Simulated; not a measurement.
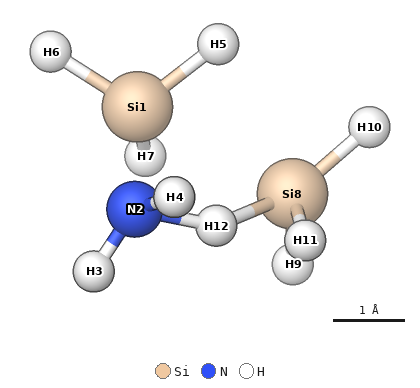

Fig. 1: The structure as given in the input (ball-and-stick view, seen at a tilt; atoms are numbered from 1 in the order of the input).

Geometry relaxation of Si2NH9 (part 1 of 2)

- system: Si2NH9
- method: RKS B3LYP-D4/6-31G*

The input holds or restrains some coordinates. It belongs to a series of runs on one base structure; here: pulled along the bonds that form and break, towards end B. Figures and captions count atoms from 1; the log counts them from 0 in places.

Output
```
The last accepted step is kept in [file] (removed where the run ends without a failure and the disk answers)
Engine: dft, aarch64-unknown-linux-gnu
Functional definition: B3LYP
  parameter a0 = 0.2
  parameter ax = 0.72
  parameter ac = 0.81
  exchange = (1 - a0 - ax)*slater_x + ax*b88_x + a0*exact_x
  correlation = (1 - ac)*vwn_rpa_c + ac*lyp_c
812 factors; integrals over basis functions are off by at most 6.3e-4 eV
mean field evaluation 1: about -17382.3114 eV, gradient 4.5e1 eV
mean field evaluation 2: about -17374.8370 eV, gradient 7.1e1 eV
mean field evaluation 4: about -17386.4856 eV, gradient 2.2e0 eV
mean field evaluation 8: about -17386.5203 eV, gradient 7.8e-2 eV
mean field evaluation 16: about -17386.5204 eV, gradient 6.2e-5 eV
mean field -17386.52035746 eV, -638.9428381298 hartree, gradient 6.2e-5 eV, S^2 0.000000; 0 other end points of the search recorded, 0 dependent functions left out
the calculation of the forces begins
reference -17386.52061492 eV, -638.9428475913 hartree; 22, 22 occupied and 49, 49 virtual orbitals, 812 factors
relax step   1: F+E_penalty+E_count = -17386.91110775 eV  Δ(F+E_penalty+E_count) = +0.000e0 eV  max|allowed force component| = 2.638e0 eV/Å  E_restraint = 28.33569306 eV  max|allowed force component, restraints' pulls added| = 2.641e1 eV/Å  Δτ_max = 0.0000 Å  (25 SCF iters, accepted)
  distance Si 0 - Si 7 = 2.5200 Å
  distance H 11 - N 1 = 1.2620 Å
  distance Si 0 - N 1 = 2.1700 Å
  distance H 11 - Si 7 = 1.6423 Å
these checks for a lower state are left out or cut short: starts, cluster_reference, orbital_swaps, neighbouring_geometries, increment
812 factors; integrals over basis functions are off by at most 7.4e-4 eV
mean field -17387.08655968 eV, -638.9636456777 hartree, gradient 6.7e-5 eV, S^2 0.000000; 0 other end points of the search recorded, 0 dependent functions left out
[... from here on the field's lines of each further geometry are left out, up to the last ...]
relax step   2: F+E_penalty+E_count = -17387.47105961 eV  Δ(F+E_penalty+E_count) = -5.600e-1 eV  max|allowed force component| = 2.699e0 eV/Å  E_restraint = 13.96181070 eV  max|allowed force component, restraints' pulls added| = 1.598e1 eV/Å  Δτ_max = 0.1947 Å  (29 SCF iters, accepted)
relax step   3: F+E_penalty+E_count = -17387.37460693 eV  Δ(F+E_penalty+E_count) = +9.645e-2 eV  max|allowed force component| = 4.377e0 eV/Å  E_restraint = 5.28609768 eV  max|allowed force component, restraints' pulls added| = 8.356e0 eV/Å  Δτ_max = 0.1946 Å  (27 SCF iters, accepted)
relax step   4: F+E_penalty+E_count = -17387.99304823 eV  Δ(F+E_penalty+E_count) = -6.184e-1 eV  max|allowed force component| = 4.750e0 eV/Å  E_restraint = 0.99239190 eV  max|allowed force component, restraints' pulls added| = 3.718e0 eV/Å  Δτ_max = 0.1945 Å  (27 SCF iters, accepted)
relax step   5: F+E_penalty+E_count = -17389.31742002 eV  Δ(F+E_penalty+E_count) = -1.324e0 eV  max|allowed force component| = 5.281e0 eV/Å  E_restraint = 0.14992325 eV  max|allowed force component, restraints' pulls added| = 5.130e0 eV/Å  Δτ_max = 0.1941 Å  (27 SCF iters, accepted)
relax step   6: F+E_penalty+E_count = -17390.40197859 eV  Δ(F+E_penalty+E_count) = -1.085e0 eV  max|allowed force component| = 4.583e0 eV/Å  E_restraint = 0.02226041 eV  max|allowed force component, restraints' pulls added| = 4.461e0 eV/Å  Δτ_max = 0.1950 Å  (25 SCF iters, accepted)
relax step   7: F+E_penalty+E_count = -17391.20596102 eV  Δ(F+E_penalty+E_count) = -8.040e-1 eV  max|allowed force component| = 1.333e0 eV/Å  E_restraint = 0.04013386 eV  max|allowed force component, restraints' pulls added| = 9.586e-1 eV/Å  Δτ_max = 0.1985 Å  (25 SCF iters, accepted)
relax step   8: F+E_penalty+E_count = -17391.49189000 eV  Δ(F+E_penalty+E_count) = -2.859e-1 eV  max|allowed force component| = 1.346e0 eV/Å  E_restraint = 0.03509090 eV  max|allowed force component, restraints' pulls added| = 1.230e0 eV/Å  Δτ_max = 0.1906 Å  (25 SCF iters, accepted)
relax step   9: F+E_penalty+E_count = -17391.60812531 eV  Δ(F+E_penalty+E_count) = -1.162e-1 eV  max|allowed force component| = 1.108e0 eV/Å  E_restraint = 0.03580757 eV  max|allowed force component, restraints' pulls added| = 3.568e-1 eV/Å  Δτ_max = 0.1998 Å  (24 SCF iters, accepted)
relax step  10: F+E_penalty+E_count = -17391.69107573 eV  Δ(F+E_penalty+E_count) = -8.295e-2 eV  max|allowed force component| = 1.161e0 eV/Å  E_restraint = 0.04049247 eV  max|allowed force component, restraints' pulls added| = 7.431e-1 eV/Å  Δτ_max = 0.1955 Å  (24 SCF iters, accepted)
relax step  11: F+E_penalty+E_count = -17391.76408440 eV  Δ(F+E_penalty+E_count) = -7.301e-2 eV  max|allowed force component| = 1.268e0 eV/Å  E_restraint = 0.03426352 eV  max|allowed force component, restraints' pulls added| = 9.489e-1 eV/Å  Δτ_max = 0.1971 Å  (24 SCF iters, accepted)
relax step  12: F+E_penalty+E_count = -17391.83213466 eV  Δ(F+E_penalty+E_count) = -6.805e-2 eV  max|allowed force component| = 1.106e0 eV/Å  E_restraint = 0.02741406 eV  max|allowed force component, restraints' pulls added| = 5.165e-1 eV/Å  Δτ_max = 0.1957 Å  (25 SCF iters, accepted)
relax step  13: F+E_penalty+E_count = -17391.89842362 eV  Δ(F+E_penalty+E_count) = -6.629e-2 eV  max|allowed force component| = 9.987e-1 eV/Å  E_restraint = 0.02861989 eV  max|allowed force component, restraints' pulls added| = 2.780e-1 eV/Å  Δτ_max = 0.2000 Å  (24 SCF iters, accepted)
relax step  14: F+E_penalty+E_count = -17391.94337685 eV  Δ(F+E_penalty+E_count) = -4.495e-2 eV  max|allowed force component| = 8.451e-1 eV/Å  E_restraint = 0.03205631 eV  max|allowed force component, restraints' pulls added| = 2.637e-1 eV/Å  Δτ_max = 0.1948 Å  (25 SCF iters, accepted)
relax step  15: F+E_penalty+E_count = -17391.98571921 eV  Δ(F+E_penalty+E_count) = -4.234e-2 eV  max|allowed force component| = 8.238e-1 eV/Å  E_restraint = 0.03160043 eV  max|allowed force component, restraints' pulls added| = 1.099e-1 eV/Å  Δτ_max = 0.2000 Å  (24 SCF iters, accepted)
relax step  16: F+E_penalty+E_count = -17391.99363323 eV  Δ(F+E_penalty+E_count) = -7.914e-3 eV  max|allowed force component| = 9.216e-1 eV/Å  E_restraint = 0.02997401 eV  max|allowed force component, restraints' pulls added| = 4.977e-1 eV/Å  Δτ_max = 0.1925 Å  (24 SCF iters, accepted)
the calculation of the forces begins
reference -17391.63968819 eV, -639.1309700643 hartree; 22, 22 occupied and 49, 49 virtual orbitals, 812 factors
relax step  17: F+E_penalty+E_count = -17392.00343268 eV  Δ(F+E_penalty+E_count) = -9.799e-3 eV  max|allowed force component| = 8.079e-1 eV/Å  E_restraint = 0.03021810 eV  max|allowed force component, restraints' pulls added| = 1.354e-1 eV/Å  Δτ_max = 0.1578 Å  (24 SCF iters, accepted)
  distance Si 0 - Si 7 = 2.2567 Å
  distance H 11 - N 1 = 1.0359 Å
  distance Si 0 - N 1 = 3.0192 Å
  distance H 11 - Si 7 = 2.6693 Å
812 factors; integrals over basis functions are off by at most 7.5e-4 eV
mean field evaluation 128: about -17391.6274 eV, gradient 6.2e-2 eV
```

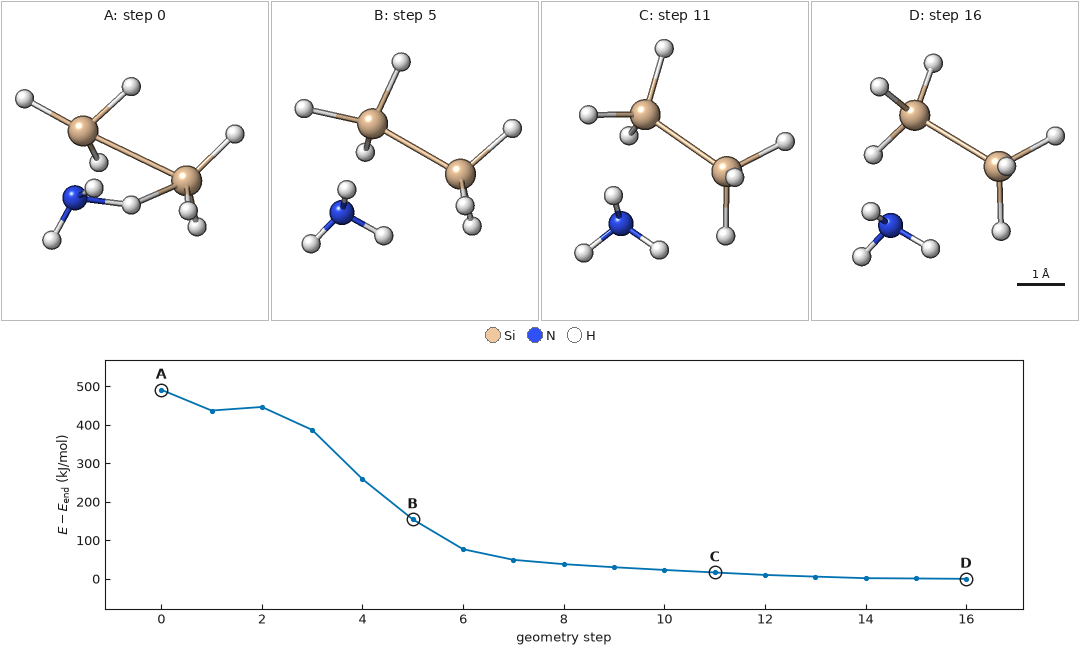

Fig. 2: Frames of the restrained relaxation (ball-and-stick view, seen at a tilt) above the curves, on which the letters mark them (the first geometry is step 0 here and step 1 in the log).

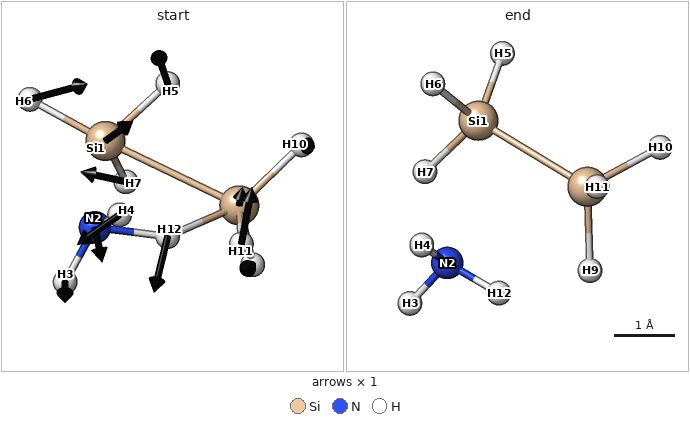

Fig. 3: Before (left) and after (right) the restrained relaxation, at one scale (ball-and-stick view, seen at a tilt). The black arrows give the displacements, at true length. Over 16 geometry steps the energy falls by 491.3 kJ/mol. The largest force component goes from 2.6 to 0.81 eV/Å. The atom that moves furthest after the best rigid fit is H5 (1.57 Å). By element the largest moves are H 1.57 Å, Si 0.63 Å, N 0.62 Å. Among the contacts that change: Si8–H12 1.642 → 2.669 Å, Si1–Si8 2.520 → 2.257 Å, N2–H12 1.262 → 1.036 Å, N2–H3 1.060 → 1.018 Å. Bonds break: Si8–H12 (1.64 → 2.67 Å). Among the angles that change: H6–Si1–Si8 176.6° → 112.7°, H5–Si1–Si8 67.2° → 110.0°, H7–Si1–Si8 72.8° → 112.4°. (Atoms are counted from 1 in the order of the input.)

```
mean field -17391.63943271 eV, -639.1309606756 hartree, gradient 2.1e-5 eV, S^2 0.000000; 1 other end points of the search recorded, 0 dependent functions left out
the calculation of the forces begins
reference -17391.63968819 eV, -639.1309700643 hartree; 22, 22 occupied and 49, 49 virtual orbitals, 812 factors
Total energy: -17392.00368816 eV, -639.1443468165 hartree
Atom 0 at     0.468057    -0.231998    -0.461666 Å, force    -0.535202     0.735396    -0.593768 eV/Å
Atom 1 at    -0.280661    -0.430406     2.456437 Å, force     0.384534    -0.548148     0.361978 eV/Å
Atom 2 at    -1.281412    -0.544261     2.602904 Å, force    -0.021864    -0.024108    -0.016275 eV/Å
Atom 3 at     0.000732     0.417486     2.943481 Å, force     0.008234     0.038748     0.020397 eV/Å
Atom 4 at     0.902435    -0.274997    -1.894240 Å, force     0.021514     0.005841    -0.007900 eV/Å
Atom 5 at     0.795191     1.135729     0.020494 Å, force    -0.015770     0.025481     0.051578 eV/Å
Atom 6 at    -1.007081    -0.422020    -0.485388 Å, force    -0.009327     0.014364     0.032098 eV/Å
Atom 7 at     1.523175    -1.844967     0.712134 Å, force     0.610743    -0.807884     0.205043 eV/Å
Atom 8 at     0.584118    -2.869029     1.252624 Å, force     0.023353     0.003067     0.023923 eV/Å
Atom 9 at     2.456897    -2.582312    -0.192086 Å, force     0.063484    -0.070242     0.039529 eV/Å
Atom 10 at     2.360910    -1.323416     1.830485 Å, force    -0.035452    -0.005348     0.006156 eV/Å
Atom 11 at     0.188840    -1.218609     2.937521 Å, force    -0.494247     0.632833    -0.122759 eV/Å
Dipole moment:    -0.256431     0.093669     0.617032 e Å
```

Trajectory as extended XYZ (Å, eV, eV/Å), 17 frames, from step=1 to step=17
```
12
Properties=species:S:1:pos:R:3:forces:R:3 step=1 energy=-17386.91111
Si    0.0000    0.0000    0.0000    1.5153  -1.6917   1.0082
N     0.0000    0.0000    2.1700    0.7786  -1.4381  -0.0744
H    -0.8770   -0.2713    2.7000    1.4256   0.9748  -0.0923
H     0.8770    0.2713    2.7000   -1.9946   1.1034  -0.0126
H     1.3768    0.0000   -0.4862    0.1450   1.3537  -1.1184
H    -0.6877    1.1914   -0.4862   -0.5716   0.8784   0.7693
H    -0.6877   -1.1914   -0.4862   -0.9684   0.2285  -0.7521
Si    1.3153   -1.9973    0.7946    0.5114  -1.6496  -1.6863
H     0.4966   -3.1999    0.6724   -0.0916  -0.8345   0.3223
H     2.5185   -2.1437   -0.0193    0.6628  -0.1646  -0.1266
H     1.6939   -1.8070    2.1918    1.2256  -1.1300   1.2871
H     0.6855   -1.0409    1.9718   -2.6380   2.3698   0.4757
12
Properties=species:S:1:pos:R:3:forces:R:3 step=2 energy=-17387.47106
Si    0.0444   -0.0626   -0.1172    0.5167  -0.6194   1.2804
N    -0.0010    0.0005    2.2949    1.9842  -2.3417  -2.5835
H    -0.8799   -0.2666    2.7219    0.3147   0.5617   1.2338
H     0.8730    0.2884    2.7226   -0.9401   1.8946   1.6137
H     1.3936    0.0125   -0.5059    1.2715   1.3577  -1.9590
H    -0.6889    1.1926   -0.4774   -0.1242   0.1697   1.0011
H    -0.7026   -1.2011   -0.5012   -1.4608  -0.5122  -1.5893
Si    1.3395   -2.0406    0.6669   -1.0996   0.5469   2.3099
H     0.4940   -3.2142    0.6718   -0.1829  -1.0856  -0.0154
H     2.5407   -2.1493   -0.0334    1.8163  -0.4685  -1.0860
H     1.6992   -1.8220    2.1760    0.6032  -0.9163  -0.5703
H     0.5992   -0.9265    2.1037   -2.6990   1.4131   0.3646
12
Properties=species:S:1:pos:R:3:forces:R:3 step=3 energy=-17387.37461
Si    0.0923   -0.1360   -0.2397   -0.6211   0.8082   1.7828
N     0.0069   -0.0021    2.4080    0.5828  -0.3071  -2.9749
H    -0.8849   -0.2604    2.7531   -0.5456   0.7103   1.8166
H     0.8710    0.3229    2.7632   -0.1663   2.5379   2.3162
H     1.4235    0.0309   -0.5438    2.1244   1.3471  -2.3965
H    -0.6843    1.1848   -0.4600    0.3570  -0.5962   0.9930
H    -0.7283   -1.2172   -0.5341   -1.8190  -1.0933  -2.0609
Si    1.3401   -2.0536    0.5560   -1.6090   0.9437   4.3766
H     0.4921   -3.2285    0.6682   -0.1088  -0.9895  -0.2509
H     2.5705   -2.1578   -0.0540    2.1981  -0.5514  -1.3870
H     1.7019   -1.8314    2.1518    0.3282  -0.7646  -1.4863
H     0.5105   -0.8404    2.2540   -0.7207  -2.0450  -0.7289
12
Properties=species:S:1:pos:R:3:forces:R:3 step=4 energy=-17387.99305
Si    0.1478   -0.2242   -0.3400   -0.9759   1.4360   1.7582
N    -0.0208    0.0425    2.5280    2.2979  -1.6218  -2.5586
H    -0.9324   -0.2012    2.8387   -0.5234   1.1559   1.7624
H     0.8604    0.4320    2.8602   -1.5106   1.6883   1.5125
H     1.4826    0.0775   -0.6536    1.4637   1.1261  -2.2965
H    -0.6565    1.1394   -0.4171    0.6730  -1.1075   0.8111
H    -0.7850   -1.2458   -0.6327   -1.4098  -0.6949  -2.0647
Si    1.3355   -2.0600    0.4663   -0.8507   0.4063   4.7500
H     0.4964   -3.2577    0.6500    0.0648  -0.6219  -0.4278
H     2.6226   -2.1792   -0.0954    1.3965  -0.4793  -1.0568
H     1.7146   -1.8596    2.0811    0.0929  -0.4899  -1.6509
H     0.4461   -0.8526    2.4372   -0.7186  -0.7974  -0.5390
```

A run of the B3LYP-D4/6-31G* relaxation behind this (12 atoms in its input) took 56 s on one thread of Arm Neoverse V2, with a peak memory of 0.14 GiB. Command: `dft run input.yaml --threads 1 --pin off --max-ram 2048MiB --backend cpu --events-out ev --progress --plain --runs-dir out`. The host was shared, so the time is rough. The program was a development build.
